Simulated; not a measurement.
Geometry relaxation of Ge (part 1 of 2)

The run: geometry relaxation of Ge (R32, 5 atoms in the cell). Method and program: DFT PBE, scalar-relativistic, plane waves, PAW, no spin polarisation.

The structure was made by a generator, so it may or may not be a known phase. Figures and captions count atoms from 1; the log counts them from 0 in places.

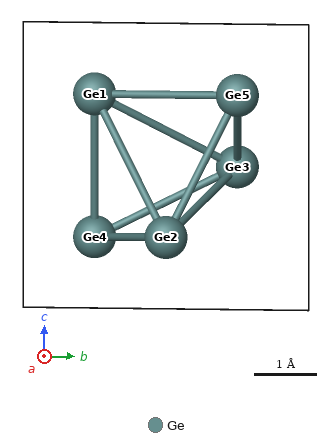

*The input geometry (ball-and-stick view of the cell of the calculation, along the a axis; atoms are numbered from 1 in the order of the input).*

Near neighbours in the crystal (not all of them lie inside the picture): Ge has 8 Ge at 2.60 to 2.88 Å; Ge has 6 Ge at 2.60 to 2.63 Å.

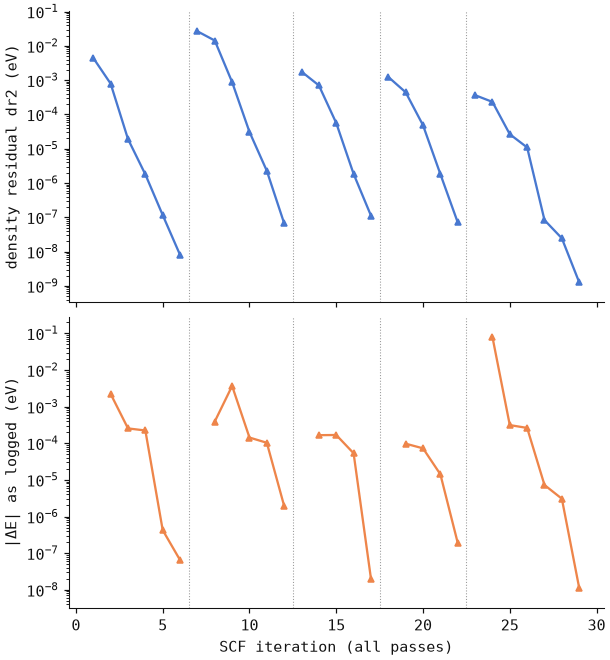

*Convergence of the self-consistent field: density residual dr2 and size of the energy change against the SCF iteration. The dotted lines part the SCF passes of the relaxation: geometry steps, rejected trials and re-solves on a re-selected basis.*

The 5 passes take 5 to 7 iterations each, 29 in all.

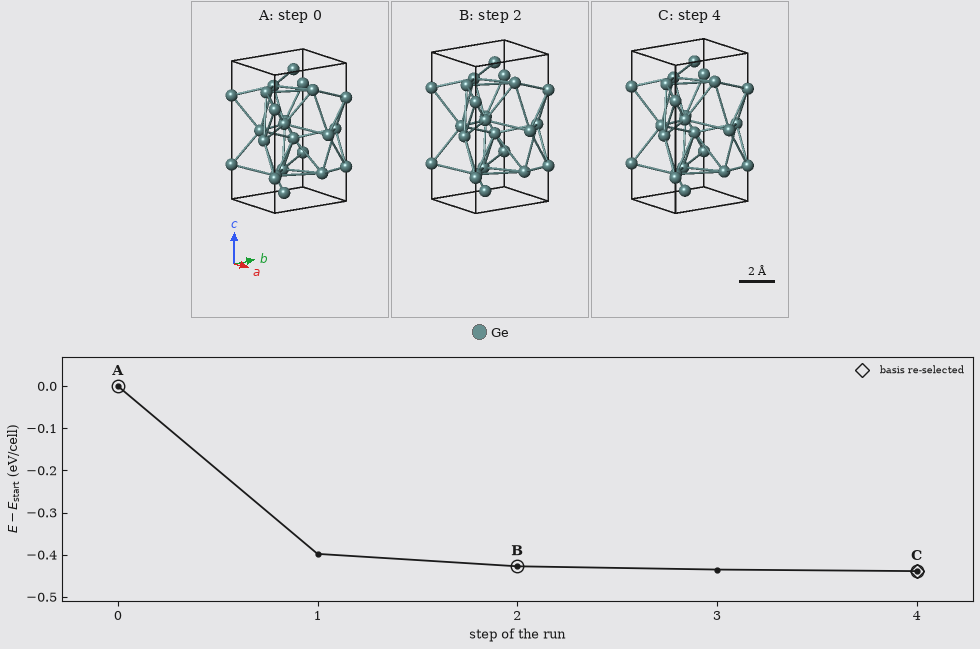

*Frames of the relaxation (ball-and-stick view of the cell 3 times as large as that of the calculation, set on its symmetry axes, seen slightly off an axis) above the curves, on which the letters mark them (the first geometry is step 0 here and step 1 in the log).*

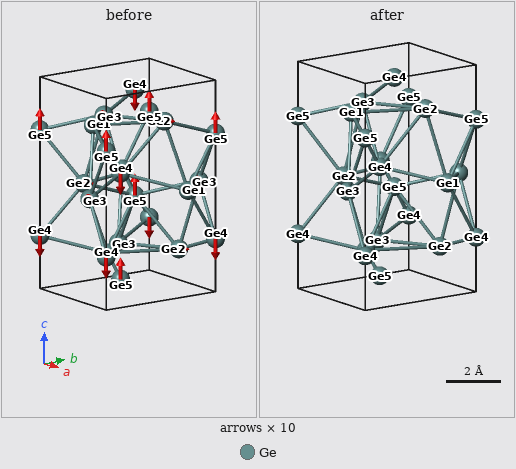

*Before (left) and after (right) the relaxation, at one scale (ball-and-stick view of the cell 3 times as large as that of the calculation, set on its symmetry axes, seen slightly off an axis). The red arrows give the displacements (without the part carried along by the change of the cell), magnified 10 times.*

The largest moves relative to the cell, 0.083 Å, are those of Ge4 and Ge5. Cell: a = b 6.651 → 6.747 Å (+1.4 %), c 8.008 → 8.589 Å (+7.3 %). Volume +10.4 %. Among the contacts that change: Ge1–Ge4 2.603 → 2.821 Å, Ge1–Ge2 2.837 → 3.002 Å. Among the angles that change: Ge1–Ge5–Ge2 67.2° → 64.1°. The space group stays R32 (No. 155). After 3 geometry steps the energy has fallen by 0.435 eV per cell of the calculation. Largest force component: 1.2 eV/Å at the start, 0.0096 eV/Å at the end. Pressure: 8.25 GPa at the start and 0.22 GPa at the end. A last SCF at the same geometry on a re-selected plane-wave basis shifts the energy by −3.7 meV per cell of the calculation. (Atoms are counted from 1 in the order of the input.)

These pictures come from the run below.

## Input
```yaml
crystal:
  lattice:
    - [3.32568066, 1.92008262, 2.66932733]
    - [-3.32568066, 1.92008262, 2.66932733]
    - [0.0, -3.84016524, 2.66932733]
  atoms:
    - { symbol: Ge, position: [0.5, 0.25, 0.75] }
    - { symbol: Ge, position: [0.75, 0.5, 0.25] }
    - { symbol: Ge, position: [0.25, 0.75, 0.5] }
    - { symbol: Ge, position: [0.25, 0.25, 0.25] }
    - { symbol: Ge, position: [0.75, 0.75, 0.75] }
basis:
  ecutwfc: 420
kpoints:
  mp_grid: { grid: [6, 6, 6] }
hamiltonian:
  xc: pbe
scf:
  occupations: { method: gaussian, width: 0.1 }
  lower_state_search: "off"
output:
  forces: true
  stress: true
  eigenvalues: true
relax:
  adjacent_minimum: "off"
  f_tol: 0.04
  max_steps: 70
  cell: { stress_tol: 0.4 }
```

Launch command:
```bash
dft run input.yaml --threads 1 --pin off --max-ram 2560MiB --backend cpu --events-out ev --progress --plain --runs-dir out
```

## Log
```
Engine: dft, aarch64-unknown-linux-gnu
Pseudopotentials: kind: paw
Pseudopotential: Ge, paw, valence charge 14, recommended cutoff 420 eV (normal), Ge.paw
Functional definition: PBE
  parameter kappa = 0.804
  parameter beta = 0.06672455060314922
  exchange = pbe_x(kappa = kappa, mu = beta*pi^2/3)
  correlation = pbe_c(beta = beta)
Crystal: 5 atoms, lattice volume = 102.271 Å³
Basis set: ecut = 420 eV, 1983 PW (Γ), exchange–correlation on 64×64×64 points (8 copies of the dense FFT grid, shifted against one another)
Bands: 42, of which v1, the nominal top of the filled ones, is band 35 counted from 1 (34 counted from 0)
Symmetry: 6 space group operations
Space group: R32 (ITA 155), of the structure as read, at distance tolerance 4.7e-5 Å
k-points: 32 of 216 (time reversal used)
Non-local potential: Ge, projectors of the file, l = 0: 2, l = 1: 2, l = 2: 3, l = 3: 1
PAW form: soft (Blöchl's): semilocal exchange-correlation on the pseudo side does not see the compensation charge
PAW one-centre angular grid: Ge, 590 points (default); XC on 64 Gauss nodes
Initial density: superposition of atomic densities (neutral atoms: chi_scale 0, normalization atom), corrected by the library's trained network
Initial wavefunctions: pseudopotential atomic-orbital guess
Functional: x = pbe(κ = 0.804, μ = 0.2195149727645171), c = pbe(β = 0.06672455060314922)
SCF iter   1: F=—  HF=-21472.901741 eV  |F-HF|=—  |Δ(HF+E_count)|=         —  Δρ=1.82e-3  dr2=4.43e-3  ethr=1.77e-3  ⟨swp⟩=5.6  Hψ=4808  notcnv=0  defer=1
preconditioner: auto → LDOS  [metal: Δε(μ)=0.051 eV  Ē_g=22.283 eV  σ=0.100 eV  W_gap=0.27  n_scr=26 (ndim 8)  ℏωp=30.7 eV  f_vac=0.028  D(μ)=1.73/eV (n_scr^D=6)  β→1.0]
SCF iter   2: F=—  HF=-21472.899523 eV  |F-HF|=—  |Δ(HF+E_count)|=   2.22e-3  Δρ=8.23e-4  dr2=7.91e-4  ethr=6.33e-6  ⟨swp⟩=3.0  Hψ=2739  notcnv=0  defer=1
SCF iter   3: F=—  HF=-21472.899269 eV  |F-HF|=—  |Δ(HF+E_count)|=   2.54e-4  Δρ=1.34e-4  dr2=1.91e-5  ethr=1.13e-6  ⟨swp⟩=2.0  Hψ=2408  notcnv=0  defer=1
SCF iter   4: F=—  HF=-21472.899492 eV  |F-HF|=—  |Δ(HF+E_count)|=   2.23e-4  Δρ=5.22e-5  dr2=1.78e-6  ethr=2.73e-8  ⟨swp⟩=2.0  Hψ=2410  notcnv=0  defer=1
SCF iter   5: F=—  HF=-21472.899491 eV  |F-HF|=—  |Δ(HF+E_count)|=   4.25e-7  Δρ=1.32e-5  dr2=1.16e-7  ethr=2.55e-9  ⟨swp⟩=2.0  Hψ=2408  notcnv=0  defer=1
SCF iter   6: F=-21472.899491 eV  HF=-21472.899491 eV  |F-HF|=7.38e-9  |Δ(HF+E_count)|=   6.47e-8  Δρ=3.43e-6  dr2=8.00e-9  ethr=1.43e-10  ⟨swp⟩=7.8  Hψ=4980  notcnv=0
SCF 1 converged in 6 iterations: F = -21472.899491 eV  dr2 = 8.00e-9
  greatest PAW one-centre occupation: 0.998 electrons in one spin orbital (limit 2), on the Ge atom at site 2 (counted from 0), in its partial waves of l = 2
relax step   1: F+E_penalty+E_count = -21472.89949115 eV  Δ(F+E_penalty+E_count) = +0.000e0 eV  max|allowed force component| = 1.217e0 eV/Å  Δτ_max = 0.0000 Å  P = +8.254 GPa  Ω = 102.271 Å³  (6 SCF iters, dr2 threshold 1.00e-7 eV, accepted)
Crystal: 5 atoms, lattice volume = 111.761 Å³
Basis set: ecut = 420 eV, 2133 PW (Γ), exchange–correlation on 64×64×64 points (8 copies of the dense FFT grid, shifted against one another)
Initial density: handed on by an earlier stage of this run
Initial wavefunctions: those handed on with the density
iter 1 solved again at ethr=3.72e-5 eV; its pass at ethr=3.10e-3 eV (dr2=2.60e-2 eV) is discarded
SCF iter   1: F=—  HF=-21473.300622 eV  |F-HF|=—  |Δ(HF+E_count)|=         —  Δρ=3.74e-3  dr2=2.66e-2  ethr=3.72e-5  ⟨swp⟩=1.2  Hψ=6177  notcnv=0
preconditioner: auto → LDOS  [metal: Δε(μ)=0.042 eV  Ē_g=21.976 eV  σ=0.100 eV  W_gap=0.23  n_scr=26 (ndim 8)  ℏωp=29.4 eV  f_vac=0.046  D(μ)=1.98/eV (n_scr^D=6)  β→1.0]
SCF iter   2: F=—  HF=-21473.301014 eV  |F-HF|=—  |Δ(HF+E_count)|=   3.92e-4  Δρ=2.38e-3  dr2=1.43e-2  ethr=3.72e-5  ⟨swp⟩=2.9  Hψ=2727  notcnv=0
SCF iter   3: F=—  HF=-21473.297357 eV  |F-HF|=—  |Δ(HF+E_count)|=   3.66e-3  Δρ=5.59e-4  dr2=8.75e-4  ethr=2.04e-5  ⟨swp⟩=3.0  Hψ=2497  notcnv=0
SCF iter   4: F=—  HF=-21473.297214 eV  |F-HF|=—  |Δ(HF+E_count)|=   1.43e-4  Δρ=1.19e-4  dr2=3.09e-5  ethr=1.25e-6  ⟨swp⟩=2.5  Hψ=2035  notcnv=0
SCF iter   5: F=—  HF=-21473.297317 eV  |F-HF|=—  |Δ(HF+E_count)|=   1.03e-4  Δρ=5.26e-5  dr2=2.26e-6  ethr=4.42e-8  ⟨swp⟩=2.0  Hψ=2463  notcnv=0
SCF iter   6: F=-21473.297315 eV  HF=-21473.297315 eV  |F-HF|=7.87e-8  |Δ(HF+E_count)|=   1.93e-6  Δρ=9.63e-6  dr2=6.65e-8  ethr=7.14e-10  ⟨swp⟩=5.7  Hψ=5768  notcnv=0
SCF 2 converged in 6 iterations: F = -21473.297315 eV  dr2 = 6.65e-8
relax step   2: F+E_penalty+E_count = -21473.29731495 eV  Δ(F+E_penalty+E_count) = -3.978e-1 eV  max|allowed force component| = 3.277e-1 eV/Å  Δτ_max = 0.0390 Å  P = +1.016 GPa  Ω = 111.761 Å³  energy of the carried Pulay correction = -1.739e-3 eV  (6 SCF iters, dr2 threshold 5.00e-7 eV, accepted)
Crystal: 5 atoms, lattice volume = 113.075 Å³
Basis set: ecut = 420 eV, 2187 PW (Γ), exchange–correlation on 64×64×64 points (8 copies of the dense FFT grid, shifted against one another)
iter 1 solved again at ethr=2.53e-6 eV; its pass at ethr=3.10e-3 eV (dr2=1.77e-3 eV) is discarded
SCF iter   1: F=—  HF=-21473.327037 eV  |F-HF|=—  |Δ(HF+E_count)|=         —  Δρ=1.28e-3  dr2=1.77e-3  ethr=2.53e-6  ⟨swp⟩=2.0  Hψ=6479  notcnv=0
preconditioner: auto → LDOS  [metal: Δε(μ)=0.009 eV  Ē_g=21.912 eV  σ=0.100 eV  W_gap=0.05  n_scr=26 (ndim 8)  ℏωp=29.2 eV  f_vac=0.035  D(μ)=2.14/eV (n_scr^D=12)  β→1.0]
SCF iter   2: F=—  HF=-21473.326872 eV  |F-HF|=—  |Δ(HF+E_count)|=   1.66e-4  Δρ=5.56e-4  dr2=7.02e-4  ethr=2.53e-6  ⟨swp⟩=3.0  Hψ=2538  notcnv=0
SCF iter   3: F=—  HF=-21473.326703 eV  |F-HF|=—  |Δ(HF+E_count)|=   1.68e-4  Δρ=1.45e-4  dr2=5.61e-5  ethr=1.00e-6  ⟨swp⟩=3.0  Hψ=2487  notcnv=0
SCF iter   4: F=—  HF=-21473.326757 eV  |F-HF|=—  |Δ(HF+E_count)|=   5.33e-5  Δρ=2.91e-5  dr2=1.84e-6  ethr=8.01e-8  ⟨swp⟩=3.0  Hψ=2468  notcnv=0
SCF iter   5: F=-21473.326757 eV  HF=-21473.326757 eV  |F-HF|=2.23e-7  |Δ(HF+E_count)|=   2.01e-8  Δρ=1.12e-5  dr2=1.12e-7  ethr=7.14e-10  ⟨swp⟩=5.7  Hψ=5745  notcnv=0
SCF 3 converged in 5 iterations: F = -21473.326757 eV  dr2 = 1.12e-7
  greatest PAW one-centre occupation: 0.998 electrons in one spin orbital (limit 2), on the Ge atom at site 1 (counted from 0), in its partial waves of l = 2
relax step   3: F+E_penalty+E_count = -21473.32675658 eV  Δ(F+E_penalty+E_count) = -2.944e-2 eV  max|allowed force component| = 1.289e-1 eV/Å  Δτ_max = 0.0269 Å  P = +0.156 GPa  Ω = 113.075 Å³  energy of the carried Pulay correction = -1.968e-3 eV  (5 SCF iters, dr2 threshold 5.00e-7 eV, accepted)
Crystal: 5 atoms, lattice volume = 112.867 Å³
Basis set: ecut = 420 eV, 2205 PW (Γ), exchange–correlation on 64×64×64 points (8 copies of the dense FFT grid, shifted against one another)
iter 1 solved again at ethr=1.77e-6 eV; its pass at ethr=3.10e-3 eV (dr2=1.24e-3 eV) is discarded
```

Cost: the PBE cell relaxation behind this (5 atoms in its input) took 76 s of wall time on one thread of Arm Neoverse V1, with a peak memory of 0.46 GiB. The host was shared, so the time is rough. The program was a development build.
